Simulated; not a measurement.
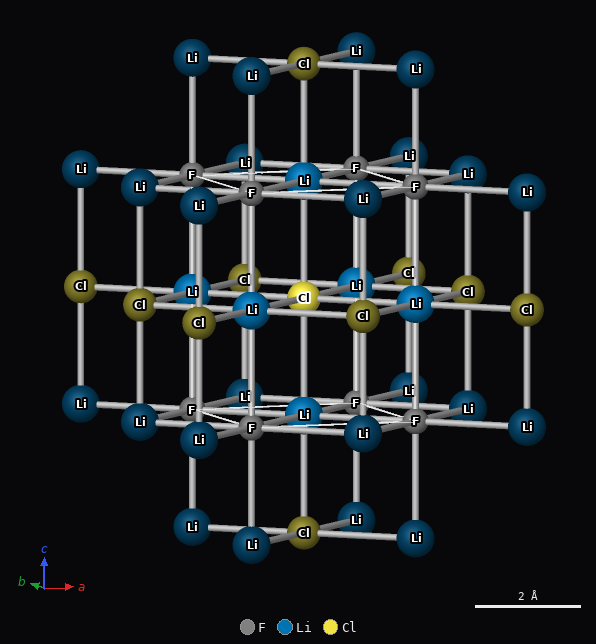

An orthographic ball-and-stick view of the structure, slightly off an axis. The edges of the conventional unit cell are marked. Periodic images bonded to atoms of the box are shown as well, in fainter colours.

Li₂ClF, space group P4/mmm (No. 123), a = 3.343 Å, b = 3.343 Å, c = 4.525 Å, α = 90.00°, β = 90.00°, γ = 90.00°. The structure comes from a structure type filled with these elements by a generator (whether the compound takes this form wasn't checked). The cell was then strained or its atoms displaced on purpose. It was the input of a calculation with the program.

This one geometry was computed with an electronic-structure code (DFT, plane waves, PAW) at three levels of theory: HSE06, PBE and r2SCAN. It was relaxed with r2SCAN and then strained.

How does the band gap change with the level of theory?

PBE: a gap of 6.62 eV, direct; r2SCAN: a gap of 7.34 eV, direct; HSE06: a gap of 8.09 eV, direct.

Collect the results in a table.

| level | cutoff (eV) | k-mesh of the run's cell | gap (eV) | pressure (GPa) |
| --- | --- | --- | --- | --- |
| HSE06 | 420 | 6×6×4 | 8.09 | 1.1 |
| PBE | 420 | 8×8×6 | 6.62 | 2.3 |
| r2SCAN | 500 | 8×8×6 | 7.34 | 0.8 |

Gaps are taken on the k-mesh, the band path or extra points of each run.

Wall time of the runs with 4 atoms in the input: PBE single point, 2.3 s; r2SCAN single point, 4.7 s; HSE06 single point, 74 s. They ran on 4 threads (processor not recorded). Launch command: `dft run input.yaml --threads 4 --pin off --max-ram 3686MiB --backend cpu --events-out ev --progress --plain --runs-dir out`. Each time covers all that its run computed. The program was a development build.
